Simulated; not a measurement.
## Atomic calculation, with input and output: Cd⁺

- system: the Cd⁺ ion in the configuration [Ar] 3d10 4s2 4p4 4d10 5s1 5p2 (4p1/2: 2, 4p3/2: 2, 5p1/2: 2).
- method: Dirac Kohn-Sham, BLYP, spin-unpolarised, spherical densities, point nucleus (the in-house radial solver)

**The input**
```
Z 48
configuration [Ar] 3d10 4s2 4p4 4d10 5s1 5p2 6s0 4f0 5d0 6p0
relativity Dirac
functional b88,lyp
spin unpolarised
j_filling energy
nucleus point
c 137.035999084
```

Energies in input and log are in hartree, lengths in bohr.

Hardware: 1 CPU thread, shared host.

**Log**
```
1s1/2   1   2.0000        -975.47558080
2s1/2   1   2.0000        -145.64048441
2p1/2   1   2.0000        -135.67599841
2p3/2   1   4.0000        -128.59653823
3s1/2   1   2.0000         -27.94692487
3p1/2   1   2.0000         -23.95117131
3p3/2   1   4.0000         -22.68652268
3d3/2   1   4.0000         -15.60792036
3d5/2   1   6.0000         -15.35082779
4s1/2   1   2.0000          -4.77547782
4p1/2   1   2.0000          -3.47447544
4p3/2   1   2.0000          -3.24935175
4d3/2   1   4.0000          -1.22231205
4d5/2   1   6.0000          -1.19160978
5s1/2   1   1.0000          -0.65313781
5p1/2   1   2.0000          -0.40046017
5p3/2   1   0.0000          -0.38086944
6s1/2   1   0.0000          -0.16112180
4f5/2   1   0.0000          -0.04173570
4f7/2   1   0.0000          -0.04173488
5d3/2   1   0.0000          -0.12499085
5d5/2   1   0.0000          -0.12397384
6p1/2   1   0.0000          -0.10772396
6p3/2   1   0.0000          -0.10440398
Etot -5591.01589730067
Ekin 5863.623648688635
Encl -13524.383710156282
Eh 2223.839211601379
Exc -154.09504743440152
err 2.124960821439575e-09
it 14
```

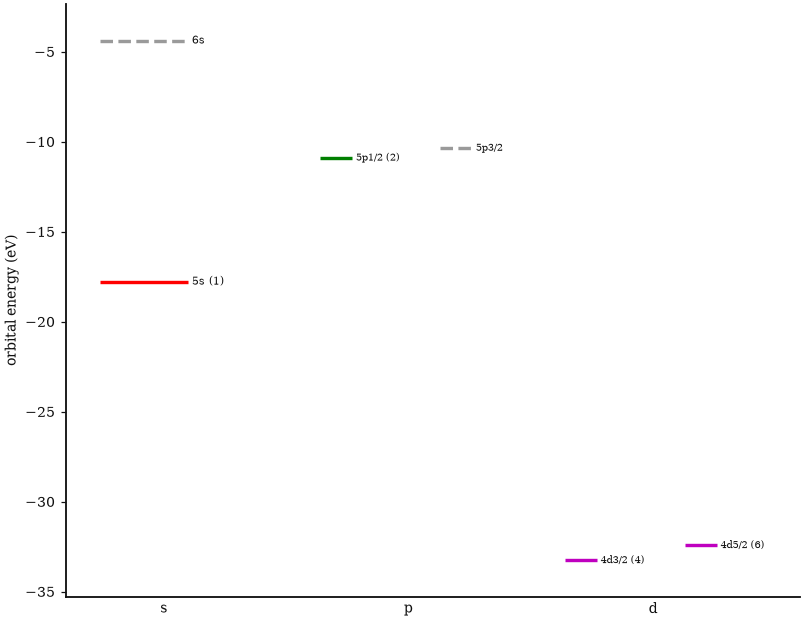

Figure 1. The outer levels are drawn (occupations in brackets, the lower j at the left of each column, empty levels dashed). The highest occupied level is 5p1/2 at −10.9 eV. From the top down the occupied levels run 5p1/2 (−10.9 eV), 5s (−17.8 eV), 4d5/2 (−32.4 eV), 4d3/2 (−33.3 eV). The lowest empty level drawn is 5p3/2 at −10.4 eV. Spin-orbit splittings: 5p 0.533 eV, 4d 0.835 eV. The open 4p shell lies under a filled one.

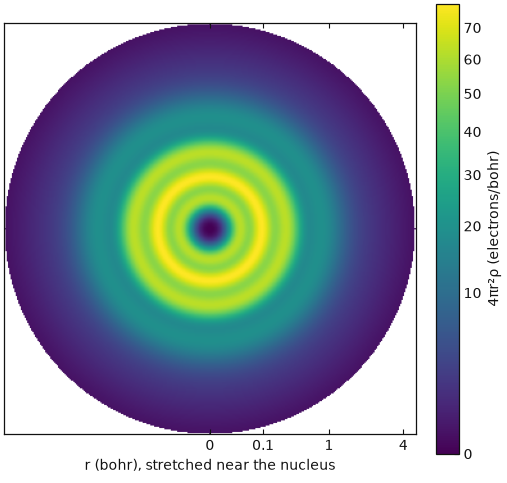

Figure 2. The radial density 4πr²ρ as a disc about the nucleus, with the radius drawn as r to the power 0.35. There are 4 maxima, at r = 0.0214, 0.0947, 0.279 and 0.828 bohr, parted by minima at 0.0426, 0.184 and 0.631 bohr, inside which lie 2.1, 11.3 and 29.2 electrons. The configuration has 5 principal shells, so not every shell has a maximum of its own.

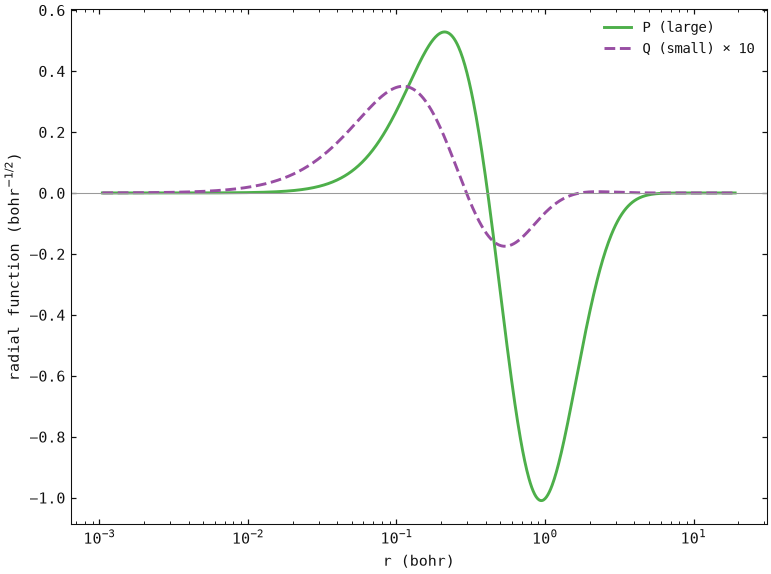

Figure 3. The large and small radial components of the 4d3/2 spinor. The spinor has κ = 2: the large component has l = 2 and 1 radial node (r = 0.412 bohr), the small one has l = 1. The small component carries 0.028 % of the norm; ⟨r⟩ = 1.16 bohr and the eigenvalue is −33.3 eV.

**Key numbers**

```tsv
quantity	value
outcome	converged
total energy	−5591.0159 hartree
kinetic energy	5863.6236 hartree
electron–nucleus energy	−13524.3837 hartree
Hartree energy	2223.8392 hartree
exchange–correlation energy	−154.095047 hartree
radius at density 0.001 e/bohr³	4.42 bohr
SCF iterations	14
```

The run behind this needed 0.2 s of wall time on one thread (processor not recorded).
